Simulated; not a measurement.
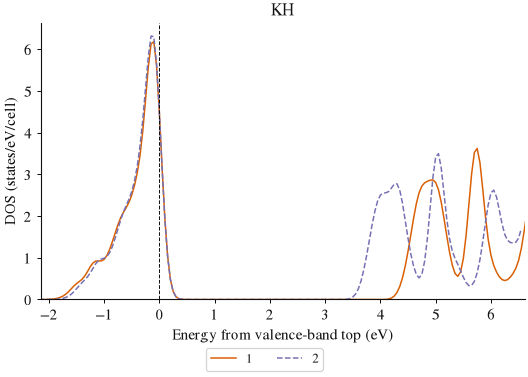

Total densities of states of KH, space group P2_1/m (No. 11), 4 atoms in the cell, h-MgO (five-fold) type, shear (xy) strain +4.0%, by two methods on the same cell. The curves are built from the levels of the k mesh with Gaussians 0.3 eV wide, which also blur the band edges. Each is counted from its own valence-band top.

Question: Which curve is which? The methods: r2SCAN, HSE06.

Answer: 1 is HSE06; 2 is r2SCAN. HSE06 gives a gap of 4.45 eV and r2SCAN gives a gap of 3.72 eV.

Settings. HSE06: DFT, HSE06, plane waves, PAW, no spin polarisation, 6×6×4 k mesh, 420 eV cutoff. r2SCAN: DFT, r2SCAN, plane waves, PAW, no spin polarisation, 6×6×4 k mesh, 500 eV cutoff.

Wall-clock times with 4 atoms in the input: r2SCAN single point, 9.7 s; HSE06 single point, 4.6 min. They ran on 4 threads (processor not recorded). The times give a sense of scale, and aren't a controlled comparison. The program was a development build.
